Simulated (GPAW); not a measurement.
# Charge redistribution in Hf

Hf (space group P6₃/mmc, No. 194); a = 3.208 Å and c = 5.072 Å. Plotted is the PBE density from GPAW (a 450 eV cutoff and 8 × 8 × 5 k-points) minus the superposed densities of free spherical atoms, in a plane that holds the shortest Hf–Hf distance. The geometry is the one relaxed with PBE. Red marks more electrons than in the free atoms, blue fewer; grey discs hide the 0.65 Å about each nucleus in or near the plane.

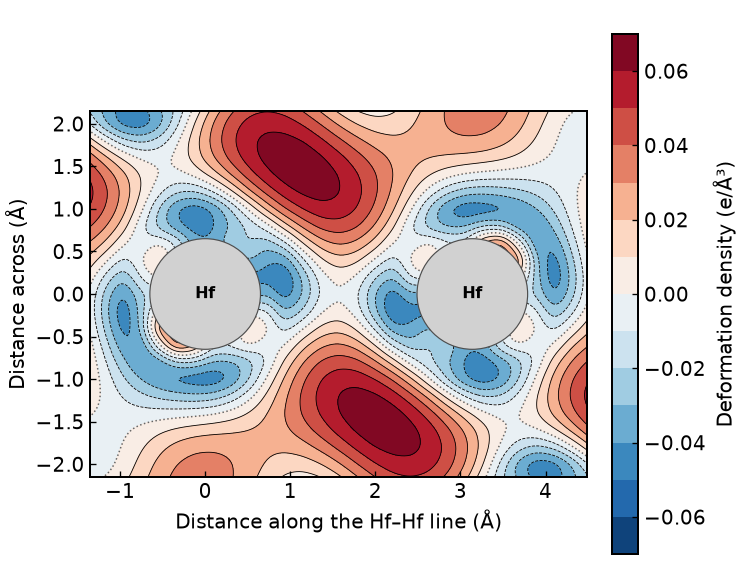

Between the two atoms, 3.14 Å apart, no extra density gathers: it stays below that of the free atoms all along the line, with 0.000 e/Å³ halfway.

Unless a measurement is named, the values are calculated.

The run (GPAW, SCF and density, PBE, Hf, 2 atoms, k-mesh 8×8×5, cutoff 450 eV) took 4.6 s on 8 MPI ranks of Arm Neoverse V2, shared host.
